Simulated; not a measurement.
Si3H5: several calculations on one system

## 1. Relaxation

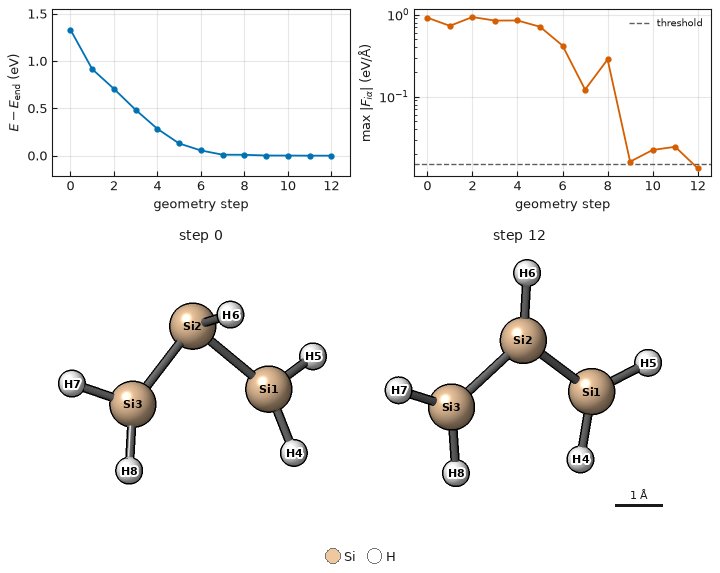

First and last geometry of a relaxation of Si3H5 (charge +1), with the history of the run. A ball-and-stick model, seen at a tilt.

The run was meant to prepare an end point of a later path (torsion) calculation, from a guessed geometry; whether the relaxed structure still is that end point isn't judged here.

These are results of RKS PBE/def2-SVP, not measurements.

Input
```yaml
crystal:
  periodic: [false, false, false]
  atoms:
    - { symbol: Si, position_ang: [-1.30826, 0.94143, -0.73981] }
    - { symbol: Si, position_ang: [0.16952, 0.81764, 1.04761] }
    - { symbol: Si, position_ang: [0.97765, -1.3253, 0.65728] }
    - { symbol: H, position_ang: [-1.80833, 0.28718, -1.96439] }
    - { symbol: H, position_ang: [-2.16632, 2.13167, -0.74895] }
    - { symbol: H, position_ang: [1.29897, 1.48751, 0.28494] }
    - { symbol: H, position_ang: [1.77438, -1.88706, 1.75426] }
    - { symbol: H, position_ang: [1.06239, -2.45308, -0.29094] }
total_charge: 1
basis:
  gaussian: { orbitals: def2-SVP }
hamiltonian:
  xc: pbe
relax:
  f_tol: 0.015
  max_steps: 40
```

Command:
```bash
dft run input.yaml --threads 1 --pin off --max-ram 2048MiB --backend cpu --events-out ev --progress --plain --runs-dir out
```

> Read the history and describe the run.

It converged. The energy falls by 1.332 eV in 12 geometry steps. Largest force component: 0.92 eV/Å at the start, 0.013 eV/Å at the end. The largest move after the best rigid fit is that of H6, 1.14 Å. By element the largest moves are H 1.14 Å, Si 0.54 Å. Some distances before and after: Si1–Si2 2.323 → 2.218 Å, Si1–H5 1.467 → 1.495 Å, Si2–H6 1.519 → 1.492 Å, Si1–H4 1.476 → 1.495 Å. Bond angles that change, for instance: Si1–Si2–H6 93.6° → 125.6°, Si2–Si1–H4 146.2° → 117.8°, H4–Si1–H5 99.0° → 117.6°. Cost: 21 s on 1 thread of AMD EPYC 7B13 (Zen 3), on a shared host, peak memory 0.16 GiB.

## 2. Relaxation

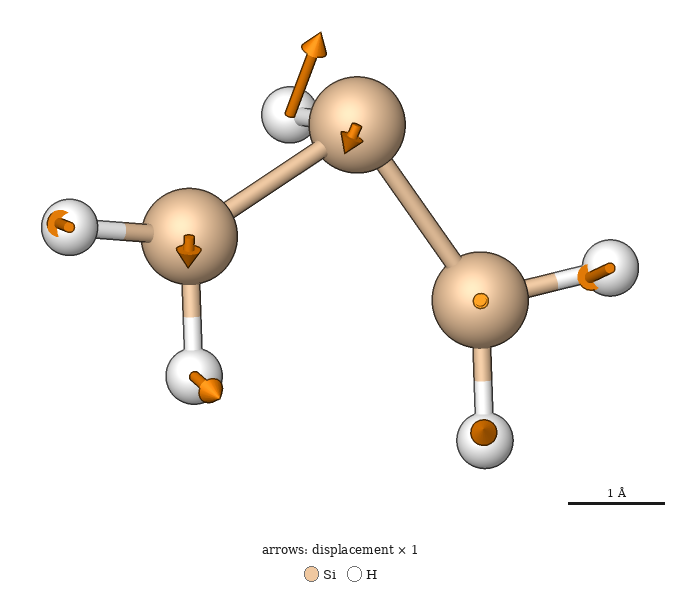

This is a relaxation of Si₃H₅ (charge +1). The starting structure is drawn; orange arrows show the displacements, at their true length. The two geometries are superimposed by the best rigid fit.

A ball-and-stick model, seen at a tilt.

The run was meant to prepare an end point of a later path (torsion) calculation, from a guessed geometry; whether the relaxed structure still is that end point isn't judged here.

Method: RKS PBE/def2-SVP. Settings: no spin polarisation; force threshold 0.015 eV/Å; at most 40 steps.

Question: What happened in the run?

Answer: The energy falls by 142.0 kJ/mol in 10 accepted moves (11 points after the start). Largest force component: 0.95 eV/Å at the start, 0.015 eV/Å at the end. The line search rejected the trial step at point 9 of the run, counted from 0. An H atom moves most after the best rigid fit: 1.07 Å. Largest moves by element: H 1.07 Å, Si 0.37 Å. Among the contacts that change: Si–Si 2.323 → 2.221 Å, H–Si 1.467 → 1.495 Å, H–Si 1.519 → 1.494 Å. Bond angles that change, for instance: Si–Si–H 93.6° → 123.1°, Si–Si–H 146.4° → 117.9°, Si–Si–H 146.2° → 124.8°.

## 3. Path

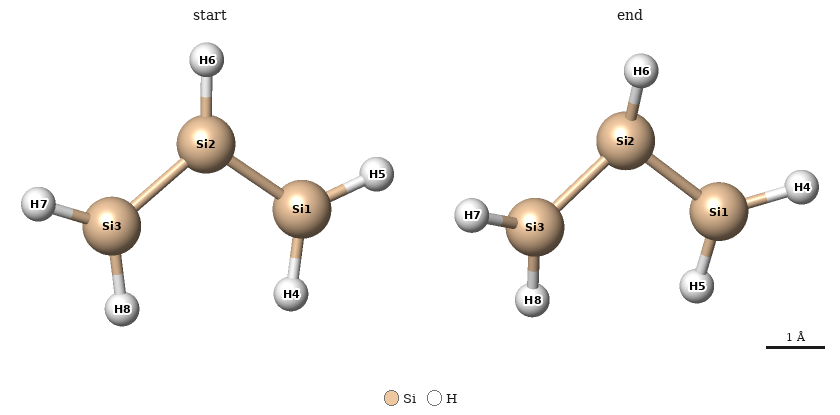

The two relaxed end points of a path for Si3H5 (charge +1). A ball-and-stick model, seen at a tilt.

The calculation used an electronic-structure code, RKS PBE/def2-SVP.

Set-up: 9 movable images; climbing image; force threshold 0.05 eV/Å; iteration limit 60.

Start:
```xyz
8

Si   -1.2740    0.9708   -0.8698
Si    0.3962    0.7529    0.5732
Si    1.0605   -1.3634    0.5813
H    -1.7576   -0.2586   -1.5687
H    -1.9611    2.2606   -1.1830
H     1.0209    1.8621    1.3512
H     2.1950   -1.8917    1.3984
H     0.3200   -2.3326   -0.2825
```

End:
```xyz
8

Si   -1.1986    0.9403   -0.8893
Si    0.2600    0.7577    0.7766
Si    0.9887   -1.3327    0.5997
H    -1.6552    2.2326   -1.4862
H    -1.8674   -0.3048   -1.3764
H     1.1211    1.8892    1.2339
H     2.2659   -1.8454    1.1831
H     0.0855   -2.3369   -0.0413
```

Question: What barrier does the band find between them, and by what path?

Answer: The barrier is about 19.5 kcal/mol in both directions, with image 6 at the top; the ends have nearly the same energy. Image 2 lies below both ends, at −0.4 kcal/mol, which points to an intermediate minimum that so few images don't resolve. The motion is a rotation about the Si1–Si2 bond by about 185°. No bond forms or breaks between the ends. Among the angles between lasting bonds that change up to the highest image: Si1–Si2–H6 125.6° → 96.3°, Si3–Si2–H6 125.6° → 105.5°. The band converged in 14 iterations, with a climbing image at the top. At the top, the vibrational analysis gives one imaginary mode (565i cm⁻¹), as a transition state must have.

Energies of the converged images:

```tsv
image	path (Å)	E (kcal/mol)
0	0.00	0.0
1	0.75	0.0
2	1.51	-0.4
3	2.26	0.6
4	3.01	5.7
5	3.76	13.6
6	4.52	19.5
7	5.27	12.2
8	6.02	3.4
9	6.77	0.0
10	7.52	0.0
```

The geometry at the top of the path:

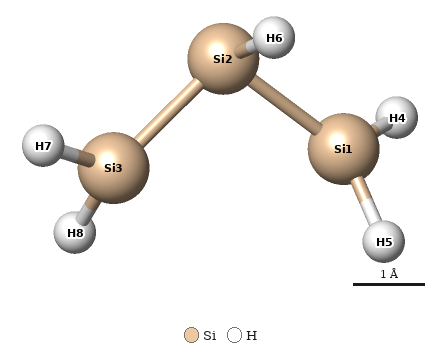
